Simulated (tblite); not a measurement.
## C3H12OSi2: geometry relaxation (part 3 of 3)

Continued. System: C3H12OSi2. Method: GFN2-xTB geometry optimisation, gas phase (tblite 0.8.0). 

Geometry of the input (Å):
```
Si -0.6209  -0.0484  0.2340
C  -0.8297  1.4464  -0.8278
C  -1.9043  -1.2933  -0.3156
C  1.0232  -0.9211  0.0363
Si 2.4843  0.2012  0.3339
O  -0.7761  0.3424  1.9126
H  -1.4452  2.1572  -0.2382
H  -1.5005  1.2018  -1.7022
H  0.0961  1.8884  -1.1677
H  -1.8044  -2.2164  0.2952
H  -2.9172  -0.8294  -0.1864
H  -1.7048  -1.5250  -1.4043
H  1.0176  -1.4439  -0.9102
H  1.0464  -1.6970  0.8451
H  2.2368  0.9514  1.5453
H  2.6880  1.1135  -0.8083
H  3.6622  -0.6869  0.4700
H  -0.7997  1.3091  1.9232
```

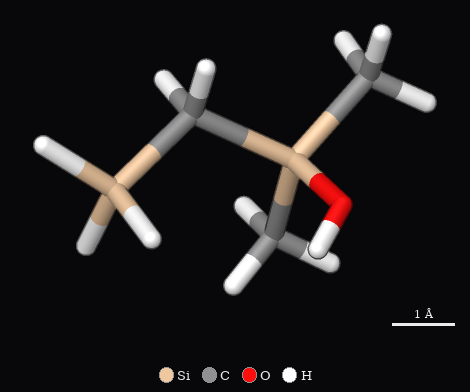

Fig. 1: The geometry at step 164 of the log (stick view, seen at a tilt).

### Trajectory as extended XYZ, continued
```
18
Properties=species:S:1:pos:R:3:forces:R:3 step=162 energy=-546.74412
Si   -0.6901   -0.0570    0.1735    0.0050   0.0050   0.0000
C    -0.8151    1.4473   -0.9880   -0.0020  -0.0010   0.0010
C    -2.0869   -1.2991   -0.1593    0.0010   0.0010   0.0020
C     1.0249   -0.8761   -0.0209    0.0010   0.0000  -0.0010
Si    2.5193    0.2129    0.3911   -0.0050   0.0050   0.0060
O    -0.9405    0.3858    1.7301    0.0010  -0.0040   0.0020
H    -1.7793    1.9371   -0.8892    0.0010  -0.0010  -0.0010
H    -0.6993    1.1629   -2.0284    0.0020   0.0030   0.0010
H    -0.0487    2.1841   -0.7644    0.0020  -0.0020  -0.0040
H    -2.0319   -2.1406    0.5232   -0.0010  -0.0040   0.0020
H    -3.0585   -0.8349   -0.0283   -0.0050   0.0000   0.0000
H    -2.0382   -1.6880   -1.1710   -0.0020  -0.0010  -0.0020
H     1.1350   -1.2433   -1.0402   -0.0010  -0.0010  -0.0030
H     1.0559   -1.7586    0.6189    0.0000  -0.0020  -0.0010
H     2.3889    0.7629    1.7482    0.0010  -0.0010  -0.0010
H     2.6207    1.3311   -0.5510   -0.0020   0.0010   0.0000
H     3.7525   -0.5774    0.3253    0.0040  -0.0010   0.0000
H    -0.3569    1.0008    2.1653    0.0000   0.0020  -0.0020
18
Properties=species:S:1:pos:R:3:forces:R:3 step=164 energy=-546.74413
Si   -0.6898   -0.0568    0.1738   -0.0020  -0.0030   0.0000
C    -0.8149    1.4467   -0.9883    0.0010  -0.0010   0.0010
C    -2.0873   -1.2987   -0.1588    0.0000   0.0010   0.0010
C     1.0250   -0.8761   -0.0215    0.0000   0.0000   0.0000
Si    2.5188    0.2131    0.3915    0.0000   0.0060   0.0050
O    -0.9400    0.3856    1.7304    0.0020  -0.0030   0.0010
H    -1.7795    1.9361   -0.8906    0.0010   0.0000  -0.0010
H    -0.6978    1.1619   -2.0284    0.0010   0.0030   0.0010
H    -0.0490    2.1838   -0.7643    0.0010  -0.0010  -0.0040
H    -2.0328   -2.1405    0.5237   -0.0020   0.0020  -0.0010
H    -3.0587   -0.8339   -0.0281    0.0000  -0.0030   0.0000
H    -2.0386   -1.6877   -1.1707   -0.0020   0.0010   0.0030
H     1.1351   -1.2426   -1.0411   -0.0010   0.0000  -0.0020
H     1.0562   -1.7590    0.6178   -0.0010  -0.0030  -0.0010
H     2.3883    0.7633    1.7486    0.0010  -0.0030  -0.0020
H     2.6201    1.3317   -0.5502   -0.0020   0.0000   0.0000
H     3.7523   -0.5770    0.3252    0.0020   0.0010   0.0010
H    -0.3559    1.0000    2.1660    0.0000   0.0020  -0.0020
```

### Results in brief

| quantity | value |
| --- | --- |
| outcome | converged |
| total energy | −546.7441 eV |
| wall time | 4.3 s |
| peak memory | 0.16 GiB |

Hardware: one thread of Arm Neoverse V1. The host was shared with other jobs.
